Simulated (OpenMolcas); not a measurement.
# [BH3]− (SMILES [BH3-]): levels of theory compared

Wanted: a comparison of 3 runs (UB3LYP/3-21G, UPBE0/3-21G, USVWN5/3-21G) of [BH3]−. 

The calculation is run with OpenMolcas 26.06.

1 further run of the same task is left out (set aside as unsound or not needed).

## (1) Starting point

[BH3]−: 4 atoms, total charge -1, spin state doublet. SMILES: `[BH3-]`. The B1–H3 distance was set to 1.567 Å, away from the relaxed value.

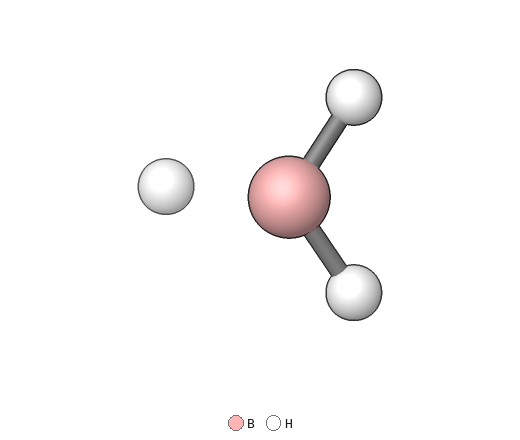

The structure, seen from a chosen angle (boron pink, hydrogen white).

## (2) The energy at UB3LYP/3-21G (run 1)

The input, mol.inp:

```
&GATEWAY
 BasLib=$CurrDir
 Coord
 4
 angstrom
 B        0.257854       0.243631      -0.321855
 H        1.024504       0.733521       0.540435
 H       -0.279230      -1.161080       0.118390
 H       -0.680846       1.026821      -0.601135
 Basis=3-21G
 Group=NoSym

&SEWARD
 GridInput
 Grid=UltraFine
 End of Grid

&SCF
 UHF
 Charge=-1
 Spin=2
 KSDFT=B3LYP
 Thresholds=1e-10 1e-07 1e-07 1e-05
 PrOrbitals=1 1
```

The basis set 3-21G is read from a file made from the Basis Set Exchange's data (not shown).

Run with:

```
$ export MOLCAS_MEM=1860
$ pymolcas mol.inp > mol.log
```

Output:

```text
--- Start Module: gateway ---
[...]
--- Stop Module: gateway /rc=_RC_ALL_IS_WELL_ ---
--- Start Module: seward ---
[...]
      Basis functions           15
--- Stop Module: seward /rc=_RC_ALL_IS_WELL_ ---
--- Start Module: scf ---
[...]
       Convergence after  15 Iterations
[...]
::    Total KS-DFT energy                             -26.4070306927
[...]
      Total spin, S                                     0.5013133381
[...]
      Total electronic charge=    9.000000
      Total            charge=   -1.000000
[...]
      Dipole Moment (debye):
      Origin of the operator (angstrom)=    0.2069    0.2342   -0.2484
                   X=  1.2199E-01               Y=  8.4538E-01               Z=  3.7595E-02           Total=  8.5497E-01
      Center of Charge (angstrom)
[...]
--- Stop Module: scf /rc=_RC_ALL_IS_WELL_ ---
[...]
```

Wall time 6 s (1 thread of Intel Xeon Platinum 8488C (Sapphire Rapids), shared host); peak memory 0.37 GiB.

## (3) The energy at UPBE0/3-21G (run 2)

The input, mol.input:

```
* BH3 Kohn-Sham DFT
>>> EXPORT MOLCAS_PRINT=2

&GATEWAY
  BasLib=$CurrDir
  Coord
  4
  angstrom
  B        0.257854       0.243631      -0.321855
  H        1.024504       0.733521       0.540435
  H       -0.279230      -1.161080       0.118390
  H       -0.680846       1.026821      -0.601135
  Basis=3-21G
  Group=NoSym

&SEWARD
  GridInput
  Grid=UltraFine
  End of Grid

&SCF
  UHF
  Charge=-1
  Spin=2
  KSDFT=PBE0
  Thresholds=1e-10 1e-07 1e-07 1e-05
  PrOrbitals=1 1
```

The basis set 3-21G is read from a file made from the Basis Set Exchange's data (not shown).

Run with:

```
$ export MOLCAS_MEM=1860
$ pymolcas mol.input > mol.log
```

Output:

```text
--- Start Module: gateway ---
[...]
--- Stop Module: gateway /rc=_RC_ALL_IS_WELL_ ---
--- Start Module: seward ---
[...]
      Basis functions           15
--- Stop Module: seward /rc=_RC_ALL_IS_WELL_ ---
--- Start Module: scf ---
[...]
       Convergence after  15 Iterations
[...]
::    Total KS-DFT energy                             -26.3571153680
[...]
      Total spin, S                                     0.5020276479
[...]
      Total electronic charge=    9.000000
      Total            charge=   -1.000000
[...]
      Dipole Moment (debye):
      Origin of the operator (angstrom)=    0.2069    0.2342   -0.2484
                   X=  1.0484E-01               Y=  8.1605E-01               Z=  5.5569E-02           Total=  8.2463E-01
      Center of Charge (angstrom)
[...]
--- Stop Module: scf /rc=_RC_ALL_IS_WELL_ ---
[...]
```

It took 5.4 s on 1 thread of Intel Xeon Platinum 8488C (Sapphire Rapids), shared host; peak memory 0.37 GiB.

## (4) The energy at USVWN5/3-21G (run 3)

Changes to mol.input since step 3:

```diff
@@ -1,4 +1 @@
-* BH3 Kohn-Sham DFT
->>> EXPORT MOLCAS_PRINT=2
-
 &GATEWAY
@@ -24,3 +21,3 @@
   Spin=2
-  KSDFT=PBE0
+  KSDFT=SVWN5
   Thresholds=1e-10 1e-07 1e-07 1e-05
```

The basis set 3-21G is read from a file made from the Basis Set Exchange's data (not shown).

Run with:

```
$ export MOLCAS_MEM=1860
$ pymolcas mol.input > mol.log
```

Output:

```text
--- Start Module: gateway ---
[...]
--- Stop Module: gateway /rc=_RC_ALL_IS_WELL_ ---
--- Start Module: seward ---
[...]
      Basis functions           15
--- Stop Module: seward /rc=_RC_ALL_IS_WELL_ ---
--- Start Module: scf ---
[...]
       Convergence after  15 Iterations
[...]
::    Total KS-DFT energy                             -26.0659489938
[...]
      Total spin, S                                     0.5014602921
[...]
      Total electronic charge=    9.000000
      Total            charge=   -1.000000
[...]
      Dipole Moment (debye):
      Origin of the operator (angstrom)=    0.2069    0.2342   -0.2484
                   X=  2.0336E-02               Y=  7.6664E-01               Z=  1.6874E-01           Total=  7.8525E-01
      Center of Charge (angstrom)
[...]
--- Stop Module: scf /rc=_RC_ALL_IS_WELL_ ---
[...]
```

Wall time 3.9 s (1 thread of Intel Xeon Platinum 8488C (Sapphire Rapids), shared host); peak memory 0.37 GiB.

## (5) The series

```csv
run,level,energy (Eh),HOMO energy (eV),LUMO energy (eV),⟨S²⟩,wall time
1,UB3LYP/3-21G,-26.407031,2.78,6.52,0.753,6 s
2,UPBE0/3-21G,-26.357115,2.37,6.85,0.754,5.4 s
3,USVWN5/3-21G,-26.065949,3.77,5.45,0.753,3.9 s
```

## (6) Results

| quantity | value |
| --- | --- |
| run 3: total energy | -26.06595 Eh |
| run 3: HOMO energy (highest over α and β) | 3.77 eV |
| run 3: LUMO energy (lowest over α and β) | 5.45 eV |
| run 3: ⟨S²⟩ | 0.753 |

In words: Totals of different functionals can't be ranked against each other. In runs 1, 2, 3 the HOMO lies above zero, so the outermost electron may be held by the basis alone. All runs together took 15 s, the longest 6 s.
